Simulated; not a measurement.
# H2Pb (model cell, started as rutile): a soft mode frozen in

Which phase does H2Pb (model cell, started as rutile) fall into along its unstable mode, and how much energy does it gain?

Method: DFT PBEsol, scalar-relativistic, plane waves, PAW.

The structure was built from a prototype and need not be the compound's stable phase.

**1. The structure**

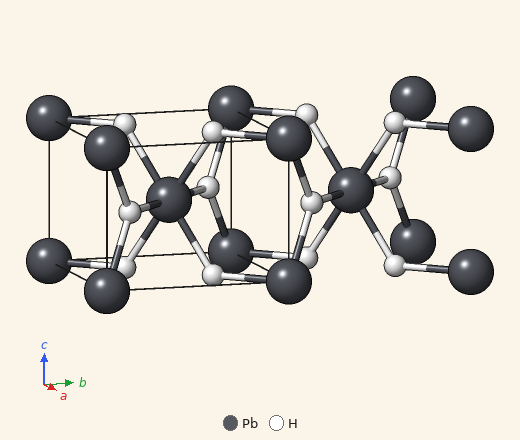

Start, viewed slightly off an axis; lead dark grey, hydrogen white. 1×2×1 cells are drawn. Some periodic images of atoms are drawn too.

**2. Response at finite wavevector**

The cell comes from relaxations at this level that are not shown. Stability and thermal properties need the whole zone. Linear response on a 2×2×2 q mesh gives force constants as far as a supercell of that size would.

File input.yaml:

```yaml
crystal:
  lattice:
    - [4.9543492694, 0.0, 0.0]
    - [0.0, 4.9543492694, 0.0]
    - [0.0, 0.0, 3.7593839155]
  atoms:
    - { symbol: Pb, position: [0.0, 0.0, 0.0] }
    - { symbol: Pb, position: [0.5, 0.5, 0.5] }
    - { symbol: H, position: [0.3153257571, 0.3153257571, 0.0] }
    - { symbol: H, position: [0.6846742429, 0.6846742429, 0.0] }
    - { symbol: H, position: [0.8153257571, 0.1846742429, 0.5] }
    - { symbol: H, position: [0.1846742429, 0.8153257571, 0.5] }
kpoints:
  mp_grid: { grid: [6, 6, 8] }
hamiltonian:
  xc: pbesol
scf:
  occupations: { method: methfessel_paxton, width: 0.15 }
output:
  eigenvalues: true
phonons:
  method: dfpt
  qmesh: [2, 2, 2]
  temperatures: { t_max: 1000, t_step: 50 }
  qpath:
    path:
      - [[0.0, 0.0, 0.0], [0.0, 0.5, 0.0], [0.5, 0.5, 0.0], [0.0, 0.0, 0.0], [0.0, 0.0, 0.5], [0.0, 0.5, 0.5], [0.5, 0.5, 0.5], [0.0, 0.0, 0.5]]
      - [[0.0, 0.5, 0.0], [0.0, 0.5, 0.5]]
      - [[0.5, 0.5, 0.0], [0.5, 0.5, 0.5]]
    npoints: 10
```

Command:

```sh
dft run input.yaml --threads 8 --pin off --max-ram 14336MiB --backend cpu --events-out ev --progress --plain --runs-dir out
```

Numbers of over 12 decimals in the logs are rounded to 6 here.

Output:

```text
Warning: phonons: the dynamical matrix that this run interpolates holds no multipole term above the dipole-dipole one, and a site of this crystal is no centre of inversion, so its interpolated transverse optical and acoustic branches and sound speeds can stay off near Gamma, and the density of states and the thermodynamics with them. What a run solves at a wave vector of phonons.qpoints, Gamma apart, where the deck admits one, is free of this, and under fd what a larger phonons.supercell samples
Engine: dft, aarch64-unknown-linux-gnu
Pseudopotentials: kind: paw
Pseudopotential: Pb, paw, valence charge 14, recommended cutoff 420 eV (normal), Pb.paw
Pseudopotential: H, paw, valence charge 1, recommended cutoff 420 eV (normal), H.paw
Functional definition: PBEsol
  exchange = pbesol_x
  correlation = pbesol_c
Crystal: 6 atoms, lattice volume = 92.276 Å³
Basis set: ecut = 420 eV, 1833 PW (Γ), exchange–correlation on 72×72×60 points (8 copies of the dense FFT grid, shifted against one another)
Bands: 22, of which v1, the nominal top of the filled ones, is band 16 counted from 1 (15 counted from 0)
Symmetry: 16 space group operations
k-points: 50 of 288
Non-local potential: Pb, projectors of the file, l = 0: 2, l = 1: 2, l = 2: 2, l = 3: 2
Non-local potential: H, projectors of the file, l = 0: 2, l = 1: 1
PAW form: soft (Blöchl's): semilocal exchange-correlation on the pseudo side does not see the compensation charge
PAW frozen core: Pb, regenerated for the run's functional, and the local potential with it (the file was generated under x = pbe(κ = 0.804, μ = 0.219515), c = pbe(β = 0.066725))
PAW one-centre angular grid: Pb, 590 points (default); XC on 64 Gauss nodes
PAW one-centre angular grid: H, 110 points (default); XC on 64 Gauss nodes
Initial density: superposition of atomic densities (neutral atoms: chi_scale 0, normalization atom), corrected by the library's trained network
Initial wavefunctions: pseudopotential atomic-orbital guess
Functional: x = pbesol(κ = 0.804, μ = 0.123457), c = pbesol(β = 0.046)
SCF iter   1: F=—  HF=-23569.821357 eV  |F-HF|=—  |Δ(HF+E_count)|=         —  Δρ=9.73e-3  dr2=7.98e-2  ethr=1.77e-3  ⟨swp⟩=6.2  Hψ=5324  notcnv=0
preconditioner: auto → Resta (q_TF=auto, 2.287 Å⁻¹)  ε∞=2.9  [insulator: Δε(μ)=0.153 eV  Ē_g=16.065 eV  σ=0.150 eV  W_gap=0.61  n_scr=18 (ndim 8)  ℏωp=21.9 eV  f_vac=0.001  D(μ)=1.38/eV (n_scr^D=4)  ε∞_Penn≈2.9]
SCF iter   2: F=—  HF=-23569.796481 eV  |F-HF|=—  |Δ(HF+E_count)|=   2.49e-2  S|Δr|=    0.00e0  Δρ=3.67e-3  dr2=1.21e-2  ethr=2.49e-4  ⟨swp⟩=1.1  Hψ=1508  notcnv=0  defer=2
SCF iter   3: F=—  HF=-23569.792600 eV  |F-HF|=—  |Δ(HF+E_count)|=   3.88e-3  S|Δr|=    0.00e0  Δρ=3.38e-4  dr2=1.00e-4  ethr=3.77e-5  ⟨swp⟩=2.0  Hψ=1247  notcnv=0  defer=2
SCF iter   4: F=—  HF=-23569.792640 eV  |F-HF|=—  |Δ(HF+E_count)|=   4.01e-5  S|Δr|=    0.00e0  Δρ=1.59e-4  dr2=2.05e-5  ethr=3.12e-7  ⟨swp⟩=2.1  Hψ=1435  notcnv=0  defer=2
SCF iter   5: F=—  HF=-23569.792654 eV  |F-HF|=—  |Δ(HF+E_count)|=   1.45e-5  S|Δr|=    0.00e0  Δρ=3.09e-5  dr2=7.81e-7  ethr=6.40e-8  ⟨swp⟩=2.0  Hψ=1333  notcnv=0  defer=2
SCF iter   6: F=—  HF=-23569.792653 eV  |F-HF|=—  |Δ(HF+E_count)|=   8.64e-7  S|Δr|=    0.00e0  Δρ=6.09e-6  dr2=3.82e-8  ethr=2.44e-9  ⟨swp⟩=2.0  Hψ=1848  notcnv=0  defer=2
SCF iter   7: F=—  HF=-23569.792653 eV  |F-HF|=—  |Δ(HF+E_count)|=   2.31e-8  S|Δr|=    0.00e0  Δρ=2.22e-6  dr2=3.41e-9  ethr=1.19e-10  ⟨swp⟩=3.0  Hψ=1868  notcnv=0  defer=2
SCF iter   8: F=—  HF=-23569.792653 eV  |F-HF|=—  |Δ(HF+E_count)|=  8.55e-10  S|Δr|=    0.00e0  Δρ=2.85e-7  dr2=7.41e-11  ethr=1.06e-11  ⟨swp⟩=2.0  Hψ=1782  notcnv=0  defer=2
SCF iter   9: F=-23569.792653 eV  HF=-23569.792653 eV  |F-HF|=3.64e-12  |Δ(HF+E_count)|=  2.91e-11  S|Δr|=    0.00e0  Δρ=4.15e-8  dr2=1.02e-12  ethr=1.00e-12  ⟨swp⟩=10.3  Hψ=6321  notcnv=0
SCF 1 converged in 9 iterations: F = -23569.792653 eV  dr2 = 1.02e-12
  greatest PAW one-centre occupation: 0.980 electrons in one spin orbital (limit 2), on the Pb atom at site 1 (counted from 0), in its partial waves of l = 2
Initial density: read from a saved state, or passed on in memory by an earlier SCF of this step, an earlier step, the calling program or the single point that the run made first
iter 1 solved again at ethr=4.16e-7 eV; its pass at ethr=3.10e-3 eV (dr2=1.33e-4 eV) is discarded
SCF iter   1: F=—  HF=-23569.792656 eV  |F-HF|=—  |Δ(HF+E_count)|=         —  Δρ=1.41e-6  dr2=1.03e-9  ethr=4.16e-7  ⟨swp⟩=3.5  Hψ=8425  notcnv=0
eigensolver tolerance schedule: the retry pair's looser diagonalisation over-reported the residual by 129855.56 of it (diagonalisation noise at an unbounded share of the residual, at the tolerance the schedule requests for it); recorded, not acted on — ethr = c·dr2/N_el stays at c = 1.0e-1
preconditioner: auto → Kerker (q_TF=auto, 2.287 Å⁻¹)  [metal: Δε(μ)=0.039 eV  Ē_g=16.042 eV  σ=0.150 eV  W_gap=0.22  n_scr=18 (ndim 8)  ℏωp=21.9 eV  f_vac=0.000  D(μ)=1.39/eV (n_scr^D=4)]
SCF iter   2: F=—  HF=-23569.792653 eV  |F-HF|=—  |Δ(HF+E_count)|=   2.82e-6  S|Δr|=    0.00e0  Δρ=7.53e-7  dr2=3.05e-10  ethr=3.20e-12  ⟨swp⟩=3.7  Hψ=2627  notcnv=0
SCF iter   3: F=—  HF=-23569.792653 eV  |F-HF|=—  |Δ(HF+E_count)|=  9.09e-11  S|Δr|=    0.00e0  Δρ=4.77e-7  dr2=1.20e-10  ethr=1.00e-12  ⟨swp⟩=1.0  Hψ=1125  notcnv=0
SCF iter   4: F=—  HF=-23569.792653 eV  |F-HF|=—  |Δ(HF+E_count)|=  3.64e-11  S|Δr|=    0.00e0  Δρ=2.29e-7  dr2=2.67e-11  ethr=1.00e-12  ⟨swp⟩=1.0  Hψ=1100  notcnv=0
SCF iter   5: F=—  HF=-23569.792653 eV  |F-HF|=—  |Δ(HF+E_count)|=  1.09e-11  S|Δr|=    0.00e0  Δρ=1.70e-7  dr2=1.48e-11  ethr=1.00e-12  ⟨swp⟩=3.1  Hψ=3051  notcnv=0
SCF iter   6: F=-23569.792653 eV  HF=-23569.792653 eV  |F-HF|=3.64e-12  |Δ(HF+E_count)|=    0.00e0  S|Δr|=    0.00e0  Δρ=6.94e-8  dr2=2.48e-12  ethr=1.00e-12  ⟨swp⟩=2.0  Hψ=2099  notcnv=0
SCF 2 converged in 6 iterations: F = -23569.792653 eV  dr2 = 2.48e-12
phonons: the bands overlap, so this run is a metal and interpolates without the dipole-dipole term. If the crystal is really an insulator or semiconductor, its LO-TO splitting is missing
NSCF: frozen V_eff on 50 k-points
NSCF: frozen V_eff on 100 k-points
DFPT response loops at q = (0, 0, 0) (fractional): preconditioner auto → Kerker (q_TF=auto, 2.287 Å⁻¹) (partly filled bands, converged f_vac=0.000); β = 1.00, the filter's whole step (`scf.mixing.beta` (0.50) is not read by the response loops under this deck's `scf.mixing.preconditioner`; to damp them name `kerker` or `kerker_dos`, under which they read `scf.mixing.beta`, and type it under 1.00, their step now; both keys bind the ground state too); Broyden in place of MSR1
NSCF: frozen V_eff on 200 k-points
DFPT response loops at q = (0, 0, -0.5) (fractional): mixed as the last ones told, above
NSCF: frozen V_eff on 200 k-points
DFPT response loops at q = (0, -0.5, 0) (fractional): mixed as the last ones told, above
NSCF: frozen V_eff on 200 k-points
DFPT response loops at q = (0, -0.5, -0.5) (fractional): mixed as the last ones told, above
NSCF: frozen V_eff on 200 k-points
DFPT response loops at q = (-0.5, -0.5, 0) (fractional): mixed as the last ones told, above
NSCF: frozen V_eff on 200 k-points
DFPT response loops at q = (-0.5, -0.5, -0.5) (fractional): mixed as the last ones told, above
SCF converged after 9 iterations
Stability not checked: this state was not tested for a lower state beside it, because cold or Methfessel-Paxton smearing, or corrected tetrahedra, fill the levels in a way that the test cannot read (fill_not_monotonic; see scf.lower_state_search)
Free energy (F): -23569.792653 eV
Harris-Foulkes:  -23569.792653 eV  (|F-HF|=3.64e-12)
Internal energy: -23569.790624 eV  (E = F + TS)
E sigma→0 (E₀):  -23569.792146 eV
Entropy (-TS):   -0.002030 eV (-0.338 meV/atom)
Fermi energy:    6.982508 eV
--- Per-component energies (eV) ---
  E_band       = -187.082317
  E_kinetic    = 626.788916
  E_local      = -2523.985347  (includes V_loc(G=0)·N_el)
  E_nonlocal   = 709.029321
  E_hartree    = 990.124429
  E_xc         = -471.770202
  E_vxc        = -309.275908  (∫ρ·V_xc dr)
  E_paw        = -20511.302160  (= ΣΔE_a)
  E_vpaw       = -669.884279  (= ΣTr[D̂ρ^β])
  E_aug_tail   = -0.003908  (compensation charges beyond the density's cutoff)
  E_ewald      = -2388.795905
  E_core_change = 0.124233  (= ΣΔE_core)
  E_smearing   = -0.002030  (= −TS)
  E_closure    = -0.000000  (closes the sum)
  Σ components = -23569.792653   (vs F -23569.792653, Δ=0.00e0)
--- Band table (eV; the first three rows and the last of 50) ---
  k-point 0: bands = [... 12 lower, 1.9760, 1.9760, 5.3964, 8.3554, 9.3089, 9.5230, 9.5230, 9.8669, ... 2 higher]
  k-point 1: bands = [... 12 lower, 2.1435, 2.1435, 4.3050, 8.3350, 9.1445, 9.4546, 9.6363, 9.6363, ... 2 higher]
  k-point 2: bands = [... 12 lower, 2.6048, 2.6048, 2.6769, 6.1406, 9.3430, 9.3430, 9.8934, 10.1240, ... 2 higher]
  k-point 49: bands = [... 12 lower, 1.8331, 1.8331, 2.7900, 2.7900, 6.1066, 6.1066, 12.3770, 12.3770, ... 2 higher]
--- Phonons (Γ-DFPT): 4 representative perturbations + reference (Σ response iterations 13) ---
  ASR residual: 1.735e-5 → 0.000e0 eV/Å²; symmetrization residual: 6.101e-7 eV/Å²
  ASR residual per site (eV/Å²): 1.73e-5 1.73e-5 3.84e-6 3.84e-6 3.84e-6 3.84e-6
  Γ frequencies (cm⁻¹): -431.21 -215.45 0.00 0.00 0.00 53.03 78.76 78.76 156.36 346.58 346.58 431.32 431.32 526.29 718.42 718.42 959.12 1068.84
--- Phonons (arbitrary-q DFPT): 6 irreducible q on the 2×2×2 mesh ---
  q = [0.0000, 0.0000, 0.0000] (star 1, of the zone-centre solve; hermiticity 3.39e-7, symmetrization 2.98e-12): -431.21 -215.45 0.00 0.00 0.00 53.03 78.76 78.76 156.36 346.58 346.58 431.32 431.32 526.29 718.42 718.42 959.12 1068.84
  q = [0.0000, 0.0000, -0.5000] (star 1, 4 solved perturbations in 330 linear systems a pass and spin channel, the states on 100 of 288 k-point pairs; hermiticity 1.95e-7, symmetrization 2.55e-12): -773.33 -773.33 -193.82 -193.82 56.69 56.69 59.67 59.67 103.67 103.67 400.17 400.17 661.04 661.04 677.78 677.78 929.67 929.67
  q = [0.0000, -0.5000, 0.0000] (star 2, 6 solved perturbations on 100 of 288 k-point pairs; hermiticity 3.19e-7, symmetrization 2.97e-13): -209.94 -209.94 37.57 37.57 49.53 49.53 60.50 60.50 253.07 253.07 463.20 463.20 733.15 733.15 752.66 752.66 899.66 899.66
  q = [0.0000, -0.5000, -0.5000] (star 2, 6 solved perturbations on 100 of 288 k-point pairs; hermiticity 2.89e-7, symmetrization 2.04e-13): -611.23 -611.23 42.62 42.62 58.31 58.31 98.54 98.54 274.12 274.12 288.80 288.80 589.09 589.09 679.74 679.74 973.67 973.67
  q = [-0.5000, -0.5000, 0.0000] (star 1, 4 solved perturbations in 330 linear systems a pass and spin channel, the states on 100 of 288 k-point pairs; hermiticity 2.38e-7, symmetrization 1.73e-12): -309.08 -309.08 11.17 11.17 34.27 34.27 55.07 55.07 303.89 303.89 376.17 376.17 476.62 476.62 730.49 730.49 998.42 998.42
  q = [-0.5000, -0.5000, -0.5000] (star 1, 4 solved perturbations in 330 linear systems a pass and spin channel, the states on 100 of 288 k-point pairs; hermiticity 1.90e-7, symmetrization 1.04e-12): -675.04 -675.04 42.96 42.96 64.28 64.28 99.20 99.20 346.02 346.02 395.30 395.30 650.29 650.29 664.80 664.80 938.74 938.74
  sum rule: each row above includes the acoustic sum rule's correction from the zone centre's row sums; it moved no ω² by more than (1.02 cm⁻¹)²
  mesh force constants: q→R imaginary residual 2.38e-17; ASR residual 1.735e-5 → 0.000e0 eV/Å²; symmetrization residual 1.776e-15 eV/Å²
  interpolated dispersion: 93 rows × 18 modes
  density of states and harmonic sums: on the 14×14×16 q-mesh, interpolated from the force constants of a 2×2×2 supercell (no non-analytic term)
  largest difference from the sums on the solved wave vectors: F 1.89e-1 eV, S 2.69e-4 and C_V 9.56e-5 eV/K
  zero-point energy: 0.376710 eV/cell   skipped modes (ω ≤ 0): 571, of them read as no rigid motion or as one in doubt: 568 (1.663e0 modes/cell left out, lowest -773.33 cm⁻¹)   left out of the sums: 9.24e-2 of the cell's modes: C_V's classical limit lies that fraction below 3 k_B per atom; for a crystal, a wire or a layer, F and S can be off by more, and a phonons.interpolated_qmesh denser along its periods is the remedy for the sampling
```

It took 83 s on 8 threads of Arm Neoverse V1, shared host; peak memory 0.93 GiB.

Reading the cycles: dr2 is the Hartree energy of the density residual (eV), the measure of convergence; HF is the Harris–Foulkes estimate of the energy, which meets the free energy F at convergence.

Numbers from this step:

```yaml
volume_per_atom: 15.38 Å³
gap_on_the_k_mesh: 0 eV
sum_rule_residual_before_enforcement: 1.73e-5 eV/Å²
lowest_frequency_on_the_path: -773.3 cm⁻¹
point_group: 4/mmm
highest_frequency_on_the_path_or_at_a_solved_wavevector: 1069 cm⁻¹
highest_optical_mode_at_the_zone_centre_no_lo_to_term: 1069 cm⁻¹
lowest_optical_zone_centre_mode: -431.2 cm⁻¹
lowest_mode_on_the_q_mesh_acoustic_modes_at_gamma_apart: -773.3 cm⁻¹
```

Frequencies (cm⁻¹) solved at each irreducible wavevector; negative means imaginary. Frequencies by wavevector, by row:

```csv
q in reciprocal lattice units,star,mode 1,mode 2,mode 3,mode 4,mode 16,mode 17,mode 18
0 0 0,1,-431.2,-215.4,0,0,718.4,959.1,1069
0 0 -0.5,1,-773.3,-773.3,-193.8,-193.8,677.8,929.7,929.7
0 -0.5 0,2,-209.9,-209.9,37.6,37.6,752.7,899.7,899.7
0 -0.5 -0.5,2,-611.2,-611.2,42.6,42.6,679.7,973.7,973.7
-0.5 -0.5 0,1,-309.1,-309.1,11.2,11.2,730.5,998.4,998.4
-0.5 -0.5 -0.5,1,-675,-675,43,43,664.8,938.7,938.7
```

Interpolated from a 2×2×2 q mesh, rough between the solved points. Phonon branches along the path, in cm⁻¹:

```csv
point,branch 1,branch 2,branch 3,branch 4,branch 15,branch 16,branch 17,branch 18
Γ,-431,-215,0,0,718,718,959,1069
X,-210,-210,38,38,753,753,900,900
M,-309,-309,11,11,730,730,998,998
Γ,-431,-215,0,0,718,718,959,1069
Z,-773,-773,-194,-194,678,678,930,930
R,-611,-611,43,43,680,680,974,974
A,-675,-675,43,43,665,665,939,939
Z,-773,-773,-194,-194,678,678,930,930
jump to X,-210,-210,38,38,753,753,900,900
R,-611,-611,43,43,680,680,974,974
jump to M,-309,-309,11,11,730,730,998,998
A,-675,-675,43,43,665,665,939,939
```

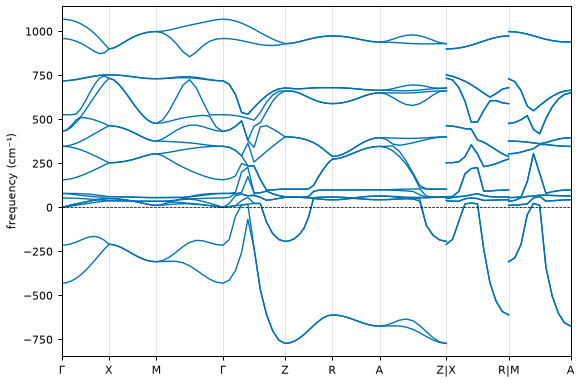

Phonon branches along the path.

Symmetry leaves 6 wavevectors to solve. The lowest mode among them, the acoustic zeros apart, lies at q = (0, 0, -0.5) and is imaginary, 773.3i cm⁻¹, so the energy falls along it.

**3. The mode frozen in, largest atomic shift 0 Å**

The mode followed lies at q = (0, 0, -0.5) with frequency 773.3i cm⁻¹ and is 2-fold degenerate, the softest among the wavevectors solved. At small amplitude the distorted cell has space group no. 63 by a symmetry search on the positions. The undistorted cell that holds it gives the zero of energy on the same k mesh.

System of this step: H2Pb (model cell, started as rutile). It takes space group P4_2/mnm (No. 136, tetragonal). The conventional cell has a = 4.954 Å, b = 4.954 Å, c = 3.759 Å, α = 90.00°, β = 90.00°, γ = 90.00°. Nearest to Pb lie 6 H at 2.21 to 2.28 Å. Nearest to H lie 3 Pb at 2.21 to 2.28 Å. Farther neighbours are not listed.

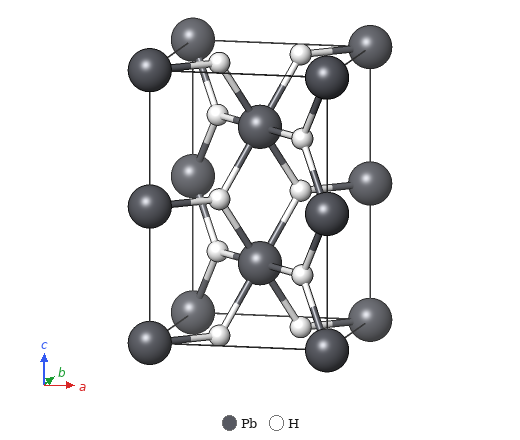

The cell of this step (lead dark grey, hydrogen white). Some periodic images of atoms are drawn too.

File input.yaml:

```yaml
crystal:
  lattice:
    - [4.9543492694, 0.0, 0.0]
    - [0.0, 4.9543492694, 0.0]
    - [0.0, 0.0, 7.518767831]
  atoms:
    - { symbol: Pb, position: [0.0, 0.0, 0.0] }
    - { symbol: Pb, position: [0.0, 0.0, 0.5] }
    - { symbol: Pb, position: [0.5, 0.5, 0.25] }
    - { symbol: Pb, position: [0.5, 0.5, 0.75] }
    - { symbol: H, position: [0.3153257571, 0.3153257571, 0.0] }
    - { symbol: H, position: [0.3153257571, 0.3153257571, 0.5] }
    - { symbol: H, position: [0.6846742429, 0.6846742429, 0.0] }
    - { symbol: H, position: [0.6846742429, 0.6846742429, 0.5] }
    - { symbol: H, position: [0.8153257571, 0.1846742429, 0.25] }
    - { symbol: H, position: [0.8153257571, 0.1846742429, 0.75] }
    - { symbol: H, position: [0.1846742429, 0.8153257571, 0.25] }
    - { symbol: H, position: [0.1846742429, 0.8153257571, 0.75] }
kpoints:
  mp_grid: { grid: [6, 6, 4] }
hamiltonian:
  xc: pbesol
scf:
  occupations: { method: methfessel_paxton, width: 0.15 }
output:
  forces: true
  stress: true
  eigenvalues: true
```

Output:

```text
[...]
Crystal: 12 atoms, lattice volume = 184.552 Å³
Basis set: ecut = 420 eV, 3613 PW (Γ), exchange–correlation on 72×72×108 points (8 copies of the dense FFT grid, shifted against one another)
Bands: 44, of which v1, the nominal top of the filled ones, is band 32 counted from 1 (31 counted from 0)
Symmetry: 32 space group operations
[...]
k-points: 30 of 144
[...]
k-point 0: bands = [... 28 lower, 3.5197, 3.5197, 5.3964, 7.6647, 7.6647, 8.3554, 9.3090, 9.5230, ... 8 higher]
  k-point 1: bands = [... 28 lower, 3.1991, 4.1838, 4.3050, 8.2141, 8.2141, 8.3350, 9.1445, 9.4547, ... 8 higher]
  k-point 2: bands = [... 28 lower, 2.6769, 2.6769, 6.1407, 6.1407, 9.3430, 9.3430, 9.3430, 9.3430, ... 8 higher]
  k-point 29: bands = [... 28 lower, 4.2688, 4.2688, 4.2688, 4.2688, 8.1532, 8.1532, 8.1532, 8.1532, ... 8 higher]
[key lines of the parts left out:]
SCF converged after 6 iterations
Free energy (F): -47139.585307 eV
Fermi energy:    6.982529 eV
P = ⅓ Tr σ = -0.0013 GPa (-0.013 kbar)
```

Wall time 2.9 s (8 threads); peak memory 0.77 GiB.

Numbers from this step:

* pressure: -0.001295 GPa
* energy from the undistorted cell: 0 meV/atom

The run ends at a pressure of 0.00 GPa, with forces up to 2.2e-4 eV/Å.

(Part 1 of 2 ends here.)

[Logs are printed without paths, hosts, clocks, repeated set-up lines and the standing remarks that a program may print on its own settings, such as how far it seeks lower states.]

[Hosts, paths, dates, database ids (printed as entryN), source tags and the programs' standing remarks are cut or masked in the printed files.]
